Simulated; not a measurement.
A series of calculations on HfNH4OCl2F

## 1. Relaxation

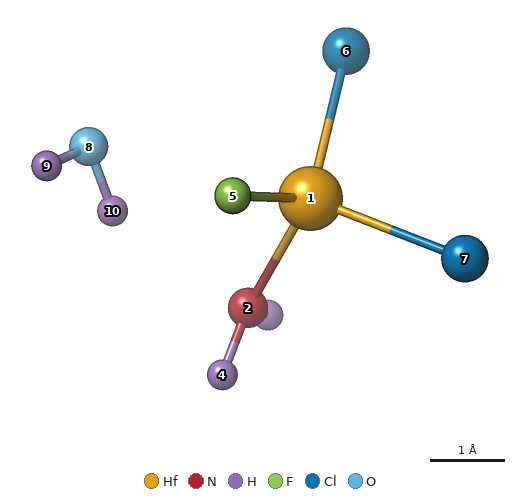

HfNH4OCl2F, before the relaxation. Style: ball-and-stick. Shown at a tilt.

The run was meant to prepare an end point of a later path (reaction) calculation, from a guessed geometry; whether the relaxed structure still is that end point isn't judged here.

Level of theory: RKS PBE-D4/def2-SVP.

The input:
```yaml
crystal:
  periodic: [false, false, false]
  atoms:
    - { symbol: Hf, position_ang: [-0.129412, -0.108615, 0.04937] }
    - { symbol: "N", position_ang: [-0.124331, -0.092624, 2.202516] }
    - { symbol: H, position_ang: [-0.962395, 0.099242, 2.764761] }
    - { symbol: H, position_ang: [0.518016, -0.665524, 2.763484] }
    - { symbol: F, position_ang: [1.693266, -0.150502, -0.540464] }
    - { symbol: Cl, position_ang: [-1.623963, 1.490753, -0.822631] }
    - { symbol: Cl, position_ang: [-1.007951, -2.185167, -0.622186] }
    - { symbol: O, position_ang: [1.199228, 2.562161, 1.355209] }
    - { symbol: H, position_ang: [2.159429, 2.393067, 1.303179] }
    - { symbol: H, position_ang: [0.896912, 1.914108, 2.047063] }
basis:
  gaussian: { orbitals: def2-SVP }
hamiltonian:
  xc: pbe
  dispersion: d4
relax:
  f_tol: 0.03
  max_steps: 50
output:
  orbitals: {}
```

Launched with:
```bash
dft run input.yaml --threads 4 --pin off --max-ram 5120MiB --backend cpu --events-out ev --progress --plain --runs-dir out
```

Where does the relaxation end?

The energy falls by 48.2 kJ/mol in 11 geometry steps. Largest force component: 1.9 eV/Å at the start, 0.026 eV/Å at the end. The largest move after the best rigid fit is that of O8, 0.51 Å. Largest moves by element: O 0.51 Å, H 0.47 Å, Hf 0.36 Å, Cl 0.35 Å, F 0.27 Å, N 0.08 Å. Near-neighbour distances that change, for instance: Hf1–O8 3.256 → 2.400 Å, Hf1–H9 3.615 → 2.944 Å, Hf1–H10 3.023 → 2.645 Å, Hf1–N2 2.153 → 2.056 Å. New bonds form, among them: Hf1–O8 (3.26 → 2.40 Å). Among the angles between lasting bonds that change: F5–Hf1–Cl7 104.4° → 97.4°, N2–Hf1–Cl7 107.0° → 101.6°, F5–Hf1–Cl6 120.3° → 125.3°.

The structure at the end:

```xyz
10

Hf    0.0094    0.1583    0.2379
N    -0.1657   -0.0812    2.2719
H    -1.0575    0.0485    2.7661
H     0.3831   -0.7704    2.8013
F     1.8378   -0.0008   -0.3750
Cl   -1.6252    1.6220   -0.6766
Cl   -0.7664   -1.9435   -0.5580
O     1.0381    2.1483    1.0992
H     1.9911    2.2330    0.8990
H     0.9740    1.8427    2.0344
```

The end point in the same view:

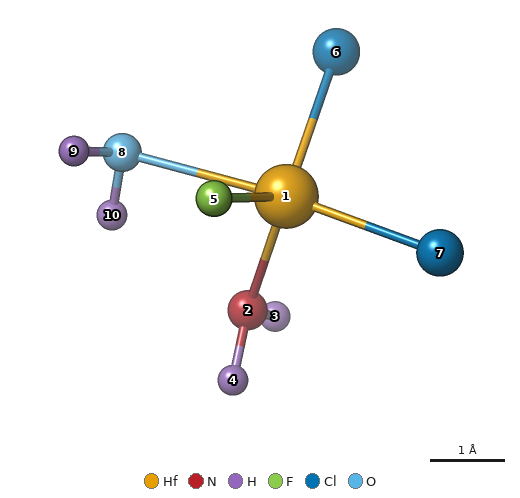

Limits of the set-up: the start holds two separate molecules, 2.3 Å apart at their closest, whose relative position is a soft coordinate.

## 2. Relaxation

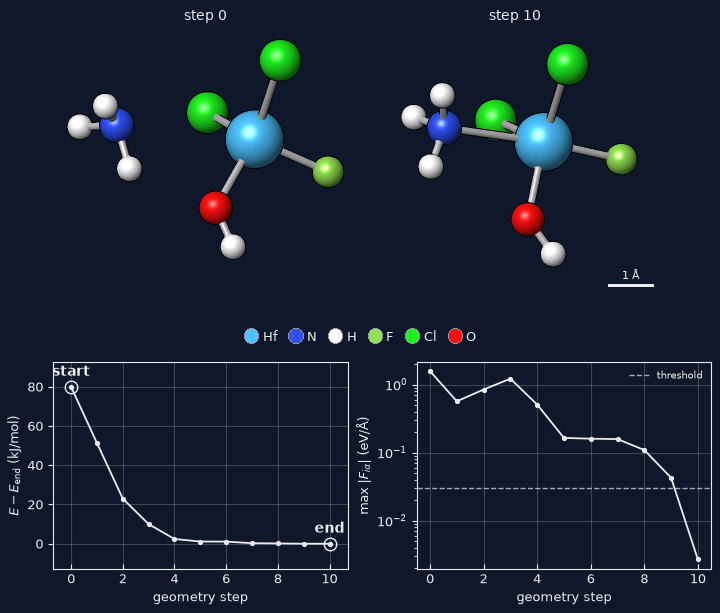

First and last geometry of a relaxation of HfNH₄OCl₂F, with the history of the run. The picture is a ball-and-stick view, seen at a tilt.

The run was meant to prepare an end point of a later path (reaction) calculation, from a guessed geometry; whether the relaxed structure still is that end point isn't judged here.

All numbers below come from an electronic-structure code, RKS PBE-D4/def2-SVP. Set-up: no spin polarisation; force threshold 0.03 eV/Å; at most 50 steps.

Q: Read the history and describe the run.

A: It converged. The largest move after the best rigid fit is that of an H atom, 0.76 Å. Largest moves by element: H 0.76 Å, Cl 0.60 Å, Hf 0.50 Å, F 0.47 Å, N 0.45 Å, O 0.27 Å. Some distances before and after: H–Hf 4.088 → 3.004 Å, H–Hf 4.031 → 3.005 Å, Hf–N 3.387 → 2.446 Å, H–Hf 3.270 → 2.941 Å. New bonds form, among them: Hf–N (3.39 → 2.45 Å). Among the angles between lasting bonds that change: F–Hf–O 102.5° → 96.8°, F–Hf–Cl 104.5° → 99.3°, F–Hf–Cl 104.4° → 99.3°. The energy falls by 79.9 kJ/mol in 10 geometry steps. The largest force component goes from 1.6 to 0.0027 eV/Å.

Limits of the set-up: the start holds two separate molecules, 2.2 Å apart at their closest, whose relative position is a soft coordinate.

## 3. Path

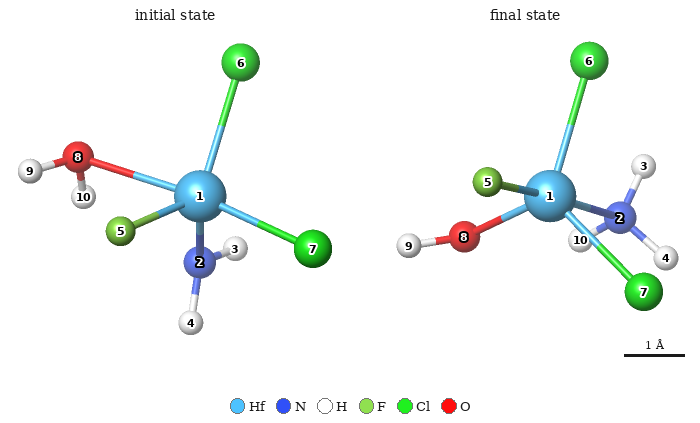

The two relaxed end points of a path for HfNH4OCl2F. A ball-and-stick model, seen from a free direction.

The calculation used RKS PBE-D4/def2-SVP.

Settings: 7 movable images; climbing image; force threshold 0.03 eV/Å; iteration limit 60.

Start:
```xyz
10

Hf    0.0080    0.1583    0.2383
N    -0.1646   -0.0805    2.2726
H    -1.0557    0.0501    2.7679
H     0.3842   -0.7701    2.8015
F     1.8354   -0.0026   -0.3769
Cl   -1.6265    1.6233   -0.6744
Cl   -0.7708   -1.9429   -0.5561
O     1.0396    2.1476    1.0978
H     1.9925    2.2313    0.8964
H     0.9765    1.8423    2.0332
```

End:
```xyz
10

Hf    0.3537    0.4460    0.0514
N    -0.3534    0.2774    2.3870
H    -1.2967    0.6552    2.5530
H    -0.3449   -0.6880    2.7448
F     1.0226    0.6664   -1.7396
Cl   -1.8167    1.4274   -0.2237
Cl    0.5993   -1.9295    0.2662
O     1.7035    1.5478    0.9418
H     2.4519    2.0311    0.5517
H     0.2996    0.8231    2.9676
```

**What barrier does the band find between them, and by what path?**

The highest point, image 2, lies 2.2 kcal/mol above the start and 27.9 kcal/mol above the end; the end is at −25.8 kcal/mol relative to the start. A hydrogen atom shifts from one atom to another. Breaking: O8–H10 (0.99 → 1.11 at the top → 2.57 Å). Forming: N2–H10 (2.25 → 1.47 at the top → 1.03 Å). The band converged in 22 iterations. The largest component of the band force went from 26 to 0.026 eV/Å. The climbing image converged on the top of the path. Its vibrational analysis gives one imaginary mode (448i cm⁻¹), as a transition state must have.

Energies of the converged images:

```
image  path (Å)  E (kcal/mol)
    0      0.00           0.0
    1      0.50           0.5
    2      0.99           2.2
    3      1.67         -13.7
    4      2.35         -20.1
    5      3.03         -23.1
    6      3.71         -25.3
    7      4.39         -25.7
    8      5.07         -25.8
```

The geometry at the top of the path:

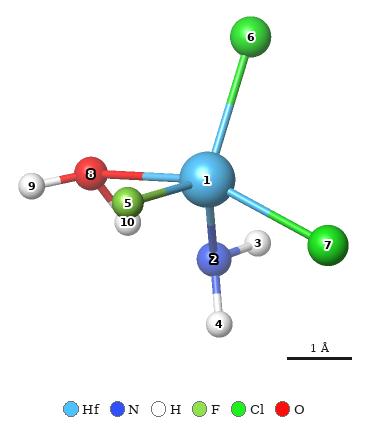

Cost: 2.5 min on 4 threads of Intel(R) Xeon(R) 6975P-C (Granite Rapids), with other jobs on the host, peak memory 0.22 GiB.
